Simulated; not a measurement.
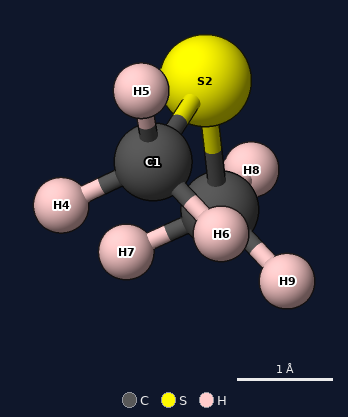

Starting structure of C$_{2}$H$_{6}$S. A ball-and-stick model, seen from a free direction.

All numbers below come from an electronic-structure code, RKS PBE0-D4/def2-TZVP.

The input:
```yaml
crystal:
  periodic: [false, false, false]
  atoms:
    - {symbol: C, position_ang: [0.943585, 1.054977, 0.197369]}
    - {symbol: S, position_ang: [-0.770269, 0.515318, 0.065305]}
    - {symbol: C, position_ang: [-0.610372, -1.271805, 0.228393]}
    - {symbol: H, position_ang: [1.315985, 0.779447, 1.183660]}
    - {symbol: H, position_ang: [0.954052, 2.141515, 0.112331]}
    - {symbol: H, position_ang: [1.567218, 0.611318, -0.577644]}
    - {symbol: H, position_ang: [-0.201113, -1.492064, 1.213968]}
    - {symbol: H, position_ang: [-1.610921, -1.699111, 0.163471]}
    - {symbol: H, position_ang: [0.028853, -1.692177, -0.546898]}
basis:
  gaussian: {orbitals: def2-TZVP}
hamiltonian: {xc: pbe0, dispersion: d4}
relax: {f_tol: 0.005, max_steps: 200}
```

Launched with:
```bash
dft run in.yaml --threads 4 --pin off --events-out ev --progress --plain --max-ram 9574MiB
```

### Where does the relaxation end?

Over 5 geometry steps the energy falls by 0.52 kcal/mol. Largest force component: 0.35 eV/Å at the start, 0.00088 eV/Å at the end. The largest move after the best rigid fit is that of S2, 0.035 Å. Largest moves by element: S 0.035 Å, C 0.032 Å, H 0.031 Å. Near-neighbour distances that change, for instance: C1–S2 1.802 → 1.795 Å. Among the angles between lasting bonds that change: S2–C1–H4 108.4° → 111.2°, C1–S2–C3 101.9° → 99.4°.

Final geometry:

```xyz
9

C     0.9235    1.0329    0.2082
S    -0.7914    0.5291    0.0409
C    -0.5975   -1.2446    0.2386
H     1.3214    0.7622    1.1885
H     0.9521    2.1182    0.1067
H     1.5438    0.5913   -0.5745
H    -0.1830   -1.4903    1.2185
H    -1.5902   -1.6885    0.1575
H     0.0383   -1.6628   -0.5445
```

Run time: the PBE0-D4/def2-TZVP relaxation behind this (9 atoms in its input) took 4.6 s (wall time) on 4 threads of Intel Xeon 6975P-C. The host was shared with other jobs. The program was a development build.
